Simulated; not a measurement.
## Bands, cutoff and cost in G0W0 for WSeS (2H monolayer)

How do accuracy and time trade against each other in G0W0 on WSeS (2H monolayer)?

Main program and level: unnamed code; G0W0 on LDA, plane waves, PAW; PAW set soft_1.

## 1. Set-up

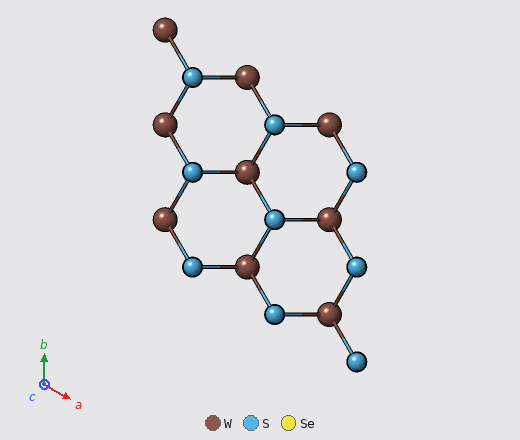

The starting structure, seen from above (tungsten brown, sulfur blue, selenium yellow). 3×3×1 cells are drawn.

The cell holds 3 atoms: 1 W, 1 S and 1 Se. Cell: a = 3.185 Å, b = 3.185 Å, c = 29.700 Å, α = 90.0°, β = 90.0°, γ = 120.0°. Vacuum lies along c.

The structure was relaxed with LDA. The runs that relaxed it are not among those shown. Spin-orbit coupling is left out unless a step names it. The Coulomb interaction is cut off across the vacuum.

## 2. 97 empty bands, screening to 30 eV

Now the one-shot GW correction: screening in the RPA, then the self-energy of the levels asked for. This step takes PAW set soft_1 files.

Input file input.yaml:

```yaml
crystal:
  lattice:
    - [3.1853897132, 0.0, 0.0]
    - [-1.5926948566, 2.7586284126, 0.0]
    - [0.0, 0.0, 29.7]
  atoms:
    - { symbol: W, position: [0.3333333333, 0.6666666667, 0.5028869864] }
    - { symbol: S, position: [0.6666666667, 0.3333333333, 0.5543018552] }
    - { symbol: Se, position: [0.6666666667, 0.3333333333, 0.4456981448] }
  periodic: [true, true, false]
kpoints:
  mp_grid: { grid: [6, 6, 1] }
hamiltonian:
  xc: lda
  pseudopotentials: { kind: paw, paw: { folder: soft_1 }, xc_functional: pbe }
scf:
  occupations: { method: fixed }
gw:
  n_empty_bands: 97
  ecut_chi: 30
  qp_bands: [v2, c2]
  qp_kpoints: band_edges
  screening: { model: contour_deformation }
```

Run with:

```sh
$ dft run input.yaml --threads 4 --pin off --max-ram 17510MiB --backend cpu --events-out ev --progress --plain --runs-dir out
```

Numbers of over 12 decimals in the logs are rounded to 6 here.

The log of the run:

```text
Engine: dft, aarch64-unknown-linux-gnu
Pseudopotentials: kind: paw
Pseudopotential: W, paw, valence charge 14, recommended cutoff 420 eV (normal), soft_1/W.paw
Pseudopotential: S, paw, valence charge 6, recommended cutoff 420 eV (normal), soft_1/S.paw
Pseudopotential: Se, paw, valence charge 16, recommended cutoff 420 eV (normal), soft_1/Se.paw
Functional definition: SPW92
  exchange = slater_x
  correlation = pw_c
Crystal: 3 atoms, lattice volume = 260.983 Å³
Basis set: ecut = 420 eV, 5127 PW (Γ)
Bands: 22, of which v1, the nominal top of the filled ones, is band 18 counted from 1 (17 counted from 0)
Symmetry: 6 space group operations
Space group: P3m1 (ITA 156), of the structure as read, at distance tolerance 6.4e-5 Å
k-points: 7 of 36 (time reversal used)
Non-local potential: W, projectors of the file, l = 0: 3, l = 1: 2, l = 2: 2, l = 3: 1
Non-local potential: S, projectors of the file, l = 0: 2, l = 1: 2, l = 2: 1
Non-local potential: Se, projectors of the file, l = 0: 2, l = 1: 2, l = 2: 3, l = 3: 1
PAW form: soft (Blöchl's): semilocal exchange-correlation on the pseudo side does not see the compensation charge
PAW frozen core: W, regenerated for the run's functional, and the local potential with it (the file was generated under x = pbe(κ = 0.804, μ = 0.219515), c = pbe(β = 0.066725))
PAW frozen core: S, regenerated for the run's functional, and the local potential with it (the file was generated under x = pbe(κ = 0.804, μ = 0.219515), c = pbe(β = 0.066725))
PAW frozen core: Se, regenerated for the run's functional, and the local potential with it (the file was generated under x = pbe(κ = 0.804, μ = 0.219515), c = pbe(β = 0.066725))
PAW one-centre angular grid: W, 590 points (default); XC on 64 Gauss nodes
PAW one-centre angular grid: S, 110 points (default); XC on 64 Gauss nodes
PAW one-centre angular grid: Se, 590 points (default); XC on 64 Gauss nodes
Initial density: superposition of atomic densities (neutral atoms: chi_scale 0, normalization atom)
Initial wavefunctions: pseudopotential atomic-orbital guess
Functional: x = slater, c = lda
SCF iter   1: F=—  HF=-16386.092930 eV  |F-HF|=—  |Δ(HF+E_count)|=         —  Δρ=1.80e-2  dr2=1.57e0  ethr=3.10e-3  ⟨swp⟩=7.4  Hψ=894  notcnv=0  defer=12
preconditioner: auto → Resta (q_TF=auto, 1.961 Å⁻¹)  ε∞=2.2  [insulator: Δε(μ)=1.795 eV  Ē_g=8.906 eV  n_scr=18 (ndim 8)  ℏωp=9.8 eV  f_vac=0.758  ε∞_Penn≈2.2  vacuum switching on, ρ_ref=5.8e-3 e/Å³]
SCF iter   2: F=—  HF=-16385.765316 eV  |F-HF|=—  |Δ(HF+E_count)|=   3.28e-1  Δρ=9.91e-3  dr2=1.08e0  ethr=3.10e-3  ⟨swp⟩=4.3  Hψ=326  notcnv=0  defer=13
SCF iter   3: F=—  HF=-16385.752917 eV  |F-HF|=—  |Δ(HF+E_count)|=   1.24e-2  Δρ=7.03e-3  dr2=1.22e0  ethr=3.01e-3  ⟨swp⟩=4.3  Hψ=263  notcnv=0  defer=12
SCF iter   4: F=—  HF=-16385.633323 eV  |F-HF|=—  |Δ(HF+E_count)|=   1.20e-1  Δρ=2.28e-3  dr2=8.41e-3  ethr=3.01e-3  ⟨swp⟩=3.1  Hψ=252  notcnv=0  defer=11
SCF iter   5: F=—  HF=-16385.641755 eV  |F-HF|=—  |Δ(HF+E_count)|=   8.43e-3  Δρ=1.10e-3  dr2=1.36e-2  ethr=2.34e-5  ⟨swp⟩=5.0  Hψ=435  notcnv=0  defer=14
SCF iter   6: F=—  HF=-16385.639347 eV  |F-HF|=—  |Δ(HF+E_count)|=   2.41e-3  Δρ=3.06e-4  dr2=4.10e-4  ethr=2.34e-5  ⟨swp⟩=3.7  Hψ=286  notcnv=0  defer=14
SCF iter   7: F=—  HF=-16385.639349 eV  |F-HF|=—  |Δ(HF+E_count)|=   2.70e-6  Δρ=1.32e-4  dr2=1.31e-4  ethr=1.14e-6  ⟨swp⟩=3.3  Hψ=369  notcnv=0  defer=14
SCF iter   8: F=—  HF=-16385.639342 eV  |F-HF|=—  |Δ(HF+E_count)|=   7.28e-6  Δρ=1.07e-4  dr2=7.60e-5  ethr=3.63e-7  ⟨swp⟩=3.7  Hψ=307  notcnv=0  defer=14
SCF iter   9: F=—  HF=-16385.639333 eV  |F-HF|=—  |Δ(HF+E_count)|=   8.72e-6  Δρ=3.95e-5  dr2=1.17e-5  ethr=2.11e-7  ⟨swp⟩=2.1  Hψ=184  notcnv=0  defer=14
SCF iter  10: F=—  HF=-16385.639332 eV  |F-HF|=—  |Δ(HF+E_count)|=   8.70e-7  Δρ=7.09e-6  dr2=6.51e-7  ethr=3.24e-8  ⟨swp⟩=3.1  Hψ=258  notcnv=0  defer=14
SCF iter  11: F=-16385.639332 eV  HF=-16385.639332 eV  |F-HF|=5.65e-8  |Δ(HF+E_count)|=   2.55e-8  Δρ=3.99e-6  dr2=6.30e-8  ethr=2.78e-10  ⟨swp⟩=10.3  Hψ=1082  notcnv=0
SCF 1 converged in 11 iterations: F = -16385.639332 eV  dr2 = 6.30e-8
  greatest PAW one-centre occupation: 1.000 electrons in one spin orbital (limit 2), on the Se atom at site 2 (counted from 0), in its partial waves of l = 2
NSCF: frozen V_eff on 7 k-points
G₀W₀ screening: q 1/7
[... further progress lines ...]
SCF converged after 11 iterations
Free energy (F): -16385.639332 eV
Harris-Foulkes:  -16385.639332 eV  (|F-HF|=5.65e-8)
Internal energy: -16385.639332 eV  (E = F + TS)
E sigma→0 (E₀):  -16385.639332 eV
Fermi energy:    -5.669218 eV
--- Per-component energies (eV) ---
  E_band       = -1152.595168
  E_kinetic    = 643.207342
  E_local      = -82685.927534  (includes V_loc(G=0)·N_el)
  E_nonlocal   = -334.118420
  E_hartree    = 41001.471129
  E_xc         = -440.290659
  E_vxc        = -406.932275  (∫ρ·V_xc dr)
  E_paw        = -10947.187474  (= ΣΔE_a)
  E_vpaw       = -371.758962  (= ΣTr[D̂ρ^β])
  E_aug_tail   = -0.000210  (compensation charges beyond the density's cutoff)
  E_ewald      = 36374.552689
  E_core_change = 2.653807  (= ΣΔE_core)
  E_smearing   = -0.000000  (= −TS)
  E_closure    = 0.000000  (closes the sum)
  Σ components = -16385.639332   (vs F -16385.639332, Δ=0.00e0)
--- Band table (eV; the first three rows and the last of 7) ---
  k-point 0: bands = [... 14 lower, -7.9917, -6.8838, -6.8838, -5.8336, -2.5550, -2.5550, -2.2731, -2.2731]
  k-point 1: bands = [... 14 lower, -8.1109, -7.3272, -7.0445, -6.0642, -3.4054, -2.7643, -2.7438, -1.8452]
  k-point 2: bands = [... 14 lower, -8.5933, -7.6514, -6.8679, -6.8597, -3.3201, -3.0536, -2.0122, -1.0597]
  k-point 6: bands = [... 14 lower, -9.4485, -8.9881, -8.0050, -5.6692, -3.7876, -2.5710, -1.6775, -0.0858]
--- G₀W₀: contour deformation, 6 samples at zero and on the imaginary axis and 2 off it, 36 q-points, 97 empty bands' worth ---
  eigenvalues of the whole cell's RPA ε∞ on this k-mesh (on a slab, of 1 + 4πα/V) = 1.1741, 4.0203, 4.0203; static W/v taken at q = 0 is 0.459174
  bands read: the sum over 115 bands ends inside a degenerate multiplet in 1 slot, whose members it reads at an even weight; the widest, k=0: bands 115 to 116 (counted from 1) at 1/2 each
  gw.qp_kpoints: band_edges: 7 of 7 stored k-points solved, in 1 pass; an edge of the gap read off the rows below is read off those points alone
  `?` marks the rows in doubt; gw_qp.tsv's column doubts and the gw_qp event give each row's grounds
    ik  band        ε_KS         Σx   Σc(E_QP)       V_xc       Z   E_QP_lin       E_QP  E_QP is
     0    17     -6.8838   -20.2548     1.8140   -18.9767  0.7475    -6.3539    -6.3479  root
     0    18     -5.8336   -18.0431     1.2760   -17.1770  0.7461    -5.4270    -5.4237  root
     0    19     -2.5550   -13.8165    -3.5170   -18.6593  0.7459    -1.1526    -1.2292  root
     0    20     -2.5550   -13.8165    -3.5170   -18.6593  0.7459    -1.1526    -1.2292  root
     1    17     -7.0445   -18.2614     2.3016   -16.1412  0.7483    -6.8640    -6.8632  root
     1    18     -6.0642   -18.7894     1.5058   -17.7237  0.7429    -5.6281    -5.6242  root
     1    19     -3.4054   -12.7861    -3.1934   -17.1667  0.7552    -2.1652    -2.2183  root
     1    20     -2.7643   -13.5172    -3.6289   -18.4540  0.7531    -1.3858    -1.4564  root
     2    17     -6.8679   -19.4107     2.2176   -17.5630  0.7464    -6.5012    -6.4980  root
     2    18     -6.8597   -18.5651     1.8367   -17.1073  0.7353    -6.4844    -6.4808  root
     2    19     -3.3201   -13.3830    -3.4582   -18.0604  0.7486    -2.0409    -2.1010  root
     2    20     -3.0536   -15.3896    -3.5528   -20.3077  0.7408    -1.6042    -1.6884  root
     3    17     -6.5722   -18.0574     1.8597   -16.4777  0.7459    -6.2940    -6.2922  root
     3    18     -6.5442   -18.7902     2.2215   -16.8764  0.7523    -6.2386    -6.2365  root
     3    19     -2.8089   -16.7085    -3.9871   -22.1465  0.7323    -1.2476    -1.3581  root ?
     3    20     -2.5401   -14.3259    -3.9820   -19.5839  0.7315    -1.1834    -1.2639  root
     4    17     -7.0422   -18.7365     2.3992   -16.5504  0.7448    -6.8302    -6.8291  root
     4    18     -6.3677   -19.3943     1.7823   -18.0653  0.7412    -5.9188    -5.9143  root
     4    19     -3.8400   -13.0522    -3.0900   -17.3177  0.7562    -2.6177    -2.6645  root
     4    20     -2.9389   -14.4563    -3.6928   -19.4860  0.7430    -1.5194    -1.6020  root
     5    17     -7.6358   -19.0779     2.7892   -16.4295  0.7298    -7.4956    -7.4950  root
     5    18     -6.1809   -18.7447     1.4648   -17.7625  0.7464    -5.7029    -5.6982  root
     5    19     -3.2340   -14.5541    -3.3738   -19.1978  0.7453    -1.8971    -1.9640  root
     5    20     -2.4291   -15.9041    -4.1793   -21.4907  0.7274    -0.9116    -1.0218  root ?
     6    17     -8.0050   -19.7568     2.9688   -16.9547  0.7158    -7.8392    -7.8383  root
     6    18     -5.6692   -18.7283     0.9884   -18.3149  0.7497    -5.0998    -5.0941  root
     6    19     -3.7876   -15.6618    -3.1869   -20.2330  0.7491    -2.3296    -2.4034  root
     6    20     -2.5710   -12.3652    -3.7458   -17.3404  0.7502    -1.2802    -1.3416  root
```

The job ended after 16 s (4 threads of Arm Neoverse V2, shared host; peak memory 0.9 GiB).

Numbers from this step:

```yaml
bands_summed: 115
plane_waves_in_the_screening_matrix: 117
q_points_in_the_mesh: 36
g0w0_gap_on_the_mesh: 2.430 eV
k_of_the_valence_top: 0.3333, 0.3333, 0
k_of_the_conduction_bottom: 0.1667, 0.1667, 0
starting_gap_on_the_mesh: 1.829 eV
z_at_the_valence_top: 0.7497
z_at_the_conduction_bottom: 0.7562
least_direct_g0w0_gap_on_the_computed_points: 2.691 eV
```

The gap on the mesh goes from 1.83 eV to 2.43 eV, a correction of +0.60 eV. Between the two edge states, bare exchange in place of the xc potential would open the gap by 4.68 eV, and correlation takes back 4.08 eV.

## 3. 241 empty bands, screening to 55 eV

Another rung: the empty bands reach about as high as the screening cutoff, so the two stay in balance.

input.yaml, as its differences from that of step 2:

```diff
@@ -17,5 +17,6 @@
   occupations: { method: fixed }
+  convergence: { dr2_threshold: 1.0e-10 }
 gw:
-  n_empty_bands: 97
-  ecut_chi: 30
+  n_empty_bands: 241
+  ecut_chi: 55.0
   qp_bands: [v2, c2]
```

The log of the run:

```text
[...]
Crystal: 3 atoms, lattice volume = 260.983 Å³
Basis set: ecut = 420 eV, 5127 PW (Γ)
Bands: 22, of which v1, the nominal top of the filled ones, is band 18 counted from 1 (17 counted from 0)
[... 1 set-up line as in the run before ...]
[...]
k-points: 7 of 36 (time reversal used)
[...]
SCF iter   1: F=—  HF=-16386.092930 eV  |F-HF|=—  |Δ(HF+E_count)|=         —  Δρ=1.80e-2  dr2=1.57e0  ethr=3.10e-3  ⟨swp⟩=7.4  Hψ=894  notcnv=0  defer=12
[...]
SCF iter  15: F=-16385.639332 eV  HF=-16385.639332 eV  |F-HF|=5.09e-11  |Δ(HF+E_count)|=  1.09e-10  Δρ=6.85e-8  dr2=1.65e-11  ethr=1.00e-12  ⟨swp⟩=10.9  Hψ=869  notcnv=0
SCF 1 converged in 15 iterations: F = -16385.639332 eV  dr2 = 1.65e-11
[...]
NSCF: frozen V_eff on 7 k-points
G₀W₀ screening: q 1/7
[... further progress lines ...]
SCF converged after 15 iterations
Free energy (F): -16385.639332 eV
[...]
Internal energy: -16385.639332 eV  (E = F + TS)
E sigma→0 (E₀):  -16385.639332 eV
Fermi energy:    -5.669062 eV
[...]
--- Band table (eV; the first three rows and the last of 7) ---
  k-point 0: bands = [... 14 lower, -7.9916, -6.8837, -6.8837, -5.8335, -2.5549, -2.5549, -2.2730, -2.2730]
  k-point 1: bands = [... 14 lower, -8.1109, -7.3271, -7.0445, -6.0640, -3.4053, -2.7641, -2.7436, -1.8451]
  k-point 2: bands = [... 14 lower, -8.5932, -7.6513, -6.8678, -6.8595, -3.3199, -3.0535, -2.0121, -1.0596]
  k-point 6: bands = [... 14 lower, -9.4484, -8.9880, -8.0049, -5.6691, -3.7875, -2.5709, -1.6773, -0.0857]
[...]
0    17     -6.8837   -20.2547     1.4788   -18.9766  0.7399    -6.6839    -6.6830  root
     0    18     -5.8335   -18.0430     0.9728   -17.1770  0.7394    -5.7269    -5.7267  root
     0    19     -2.5549   -13.8165    -3.8397   -18.6593  0.7370    -1.5162    -1.5518  root
     0    20     -2.5549   -13.8165    -3.8397   -18.6593  0.7370    -1.5162    -1.5518  root
     1    17     -7.0445   -18.2614     2.0256   -16.1412  0.7415    -7.1393    -7.1391  root
     1    18     -6.0640   -18.7894     1.1918   -17.7237  0.7355    -5.9383    -5.9379  root
     1    19     -3.4053   -12.7861    -3.4781   -17.1667  0.7482    -2.4769    -2.5027  root
     1    20     -2.7641   -13.5172    -3.9292   -18.4541  0.7456    -1.7220    -1.7565  root
[...]
6    17     -8.0049   -19.7568     2.7104   -16.9547  0.7086    -8.0969    -8.0965  root
     6    18     -5.6691   -18.7282     0.6363   -18.3149  0.7419    -5.4469    -5.4460  root
     6    19     -3.7875   -15.6618    -3.5430   -20.2330  0.7410    -2.7274    -2.7593  root
     6    20     -2.5709   -12.3651    -4.0243   -17.3404  0.7439    -1.5882    -1.6199  root
```

Elapsed: 53 s, on 4 threads; peak memory 1.9 GiB; 3.4 min of CPU time.

Numbers from this step:

- bands summed: 259
- plane waves in the screening matrix: 209
- q-points in the mesh: 36
- G0W0 gap on the mesh: 2.494 eV
- k of the valence top: 0.3333, 0.3333, 0
- k of the conduction bottom: 0.1667, 0.1667, 0
- starting gap on the mesh: 1.829 eV
- Z at the valence top: 0.7419
- Z at the conduction bottom: 0.7494
- least direct G0W0 gap on the computed points: 2.687 eV

Against the run with 6×6×1 mesh, 97 empty bands, screening to 30 eV, PAW set soft_1 files, the gap moves by +0.06 eV.

## 4. Convergence and cost

Times are wall times on 4 threads of Arm Neoverse V2, shared host, good to a factor of about two.

```
 mesh           files            frequency  bands summed  cutoff (eV)  start (eV)  G0W0 (eV)  time  host memory (GiB)
6×6×1  PAW set soft_1  contour deformation           115           30       1.829      2.430  16 s               0.90
6×6×1  PAW set soft_1  contour deformation           259           55       1.829      2.494  53 s                1.9
```

The parts of the quasiparticle energy at the two band edges (eV; QP = start + Σx + Σc − Vxc):

```csv
run,edge,start,Σx,Σc,Vxc,Z,QP
115 bands,valence top,-5.67,-18.73,0.99,-18.31,0.75,-5.09
115 bands,conduction bottom,-3.84,-13.05,-3.09,-17.32,0.76,-2.66
259 bands,valence top,-5.67,-18.73,0.64,-18.31,0.74,-5.45
259 bands,conduction bottom,-3.84,-13.05,-3.38,-17.32,0.75,-2.95
```

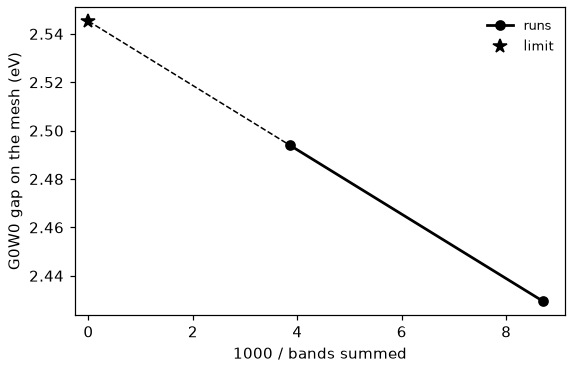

The gap against one over the number of bands; the dashed line carries the two highest rungs to the limit.

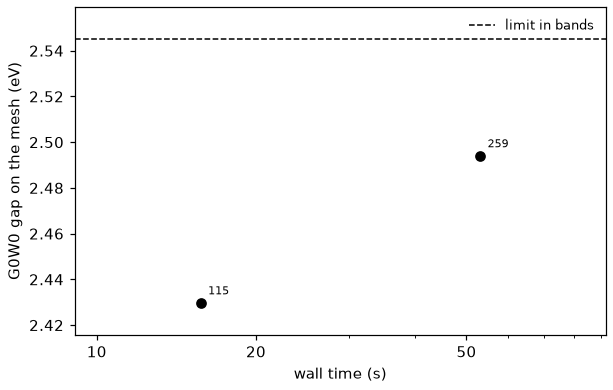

Result against wall time.

## 5. What came out

```
115 bands, 30 eV                    : 2.430 eV
259 bands, 55 eV                    : 2.494 eV
estimated limit in bands and cutoff : 2.55 eV
mesh and start                      : 6×6×1, LDA
```

What this shows: A line in one over the bands through the two rungs gives 2.55 eV, +0.05 eV from the top rung; with two points alone it is an unchecked estimate. The rungs stand 0.12 eV (115 bands) and 0.05 eV (259 bands) from it. From 115 to 259 bands the gap moves by +0.06 eV while the time grows 3.4-fold. Σc changes by −0.35 eV at the valence top and −0.29 eV at the conduction bottom, so the levels themselves move more than the gap between them. The mesh in the plane is coarse for a sheet; gap and any exciton binding can still move on denser ones. The many-body steps are scalar-relativistic: spin-orbit coupling is not in them.

[Paths, hosts, dates, memory and timing lines, banners, echoed tables and standing remarks are left out of the program output.]

[Logs are printed without paths, hosts, clocks, repeated set-up lines and the standing remarks that a program may print on its own settings, such as how far it seeks lower states.]

[Runs of the session that timed out or met a known fault of the program may be left out.]

[Cells called generated may have been cut or substituted from an entry of the Crystallography Open Database or the Materials Project.]

[Hosts, paths, dates, database ids (printed as entryN), source tags and the programs' standing remarks are cut or masked in the printed files.]
